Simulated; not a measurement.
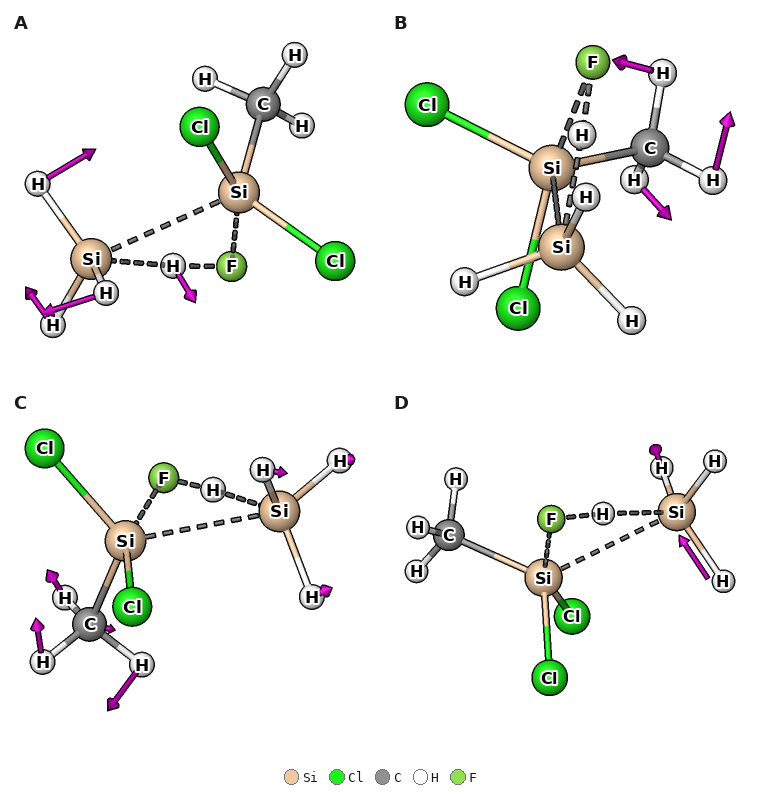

4 normal modes of one molecule or complex, as arrows. Broken sticks mark bonds that form or break. Harmonic vibrations computed with RKS PBE0-D4/def2-TZVP at a stationary point of the same level. It is a saddle point of order 1.

### Match the panels to the wavenumbers 145 cm⁻¹, 424 cm⁻¹, 794 cm⁻¹, 2290 cm⁻¹.

A: 424 cm⁻¹
B: 145 cm⁻¹
C: 794 cm⁻¹
D: 2290 cm⁻¹

The PBE0-D4/def2-TZVP vibrational analysis behind this (13 atoms in its input) took 97 s on one NVIDIA H100 GPU, with 4 threads of AMD EPYC 7R13. The host and GPU were shared with other jobs. The program was a development build.
